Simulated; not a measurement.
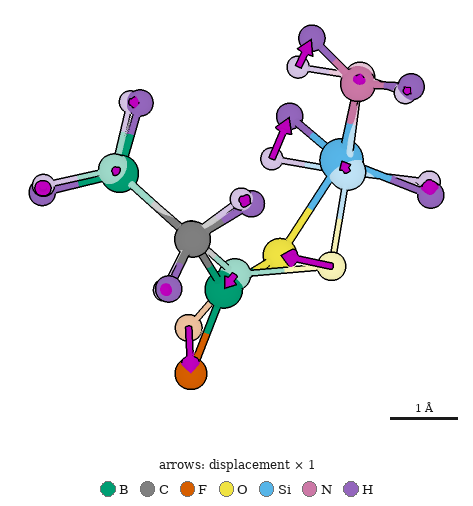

A relaxation of CH$_{8}$B$_{2}$FNOSi. The starting structure is drawn faded, the final one solid; purple arrows show the displacements, at their true length. The two geometries are superimposed by the best rigid fit.

A ball-and-stick model, seen at a tilt.

The run prepares the start of a later molecular dynamics calculation, from a guessed geometry.

Level of theory: RKS PBE/6-31G. Settings: no spin polarisation; force threshold 0.02 eV/Å; at most 40 steps.

Describe the change and its energy.

Answer. The energy falls by 30.5 kcal/mol in 14 geometry steps. The largest force component goes from 3.2 to 0.018 eV/Å. The O atom moves most after the best rigid fit: 1.04 Å. By element the largest moves are O 1.04 Å, F 0.97 Å, H 0.72 Å, B 0.29 Å, Si 0.21 Å, N 0.19 Å. Among the contacts that change: B–Si 2.581 → 2.957 Å, B–O 1.478 → 1.362 Å, B–H 1.134 → 1.206 Å, N–Si 1.808 → 1.757 Å. Among the angles between lasting bonds that change: B–O–Si 105.8° → 142.5°, Si–N–H 106.3° → 122.6°, Si–N–H 107.5° → 122.6°. Among other motions, groups turn about B–O by about 90°, O–Si by about 75°, B–C by about 40°. The run took 84 s on 2 threads of Arm Neoverse N1, on a shared host, peak memory 0.21 GiB.

Limits of the set-up: the basis has no polarisation functions, which atoms past neon need.
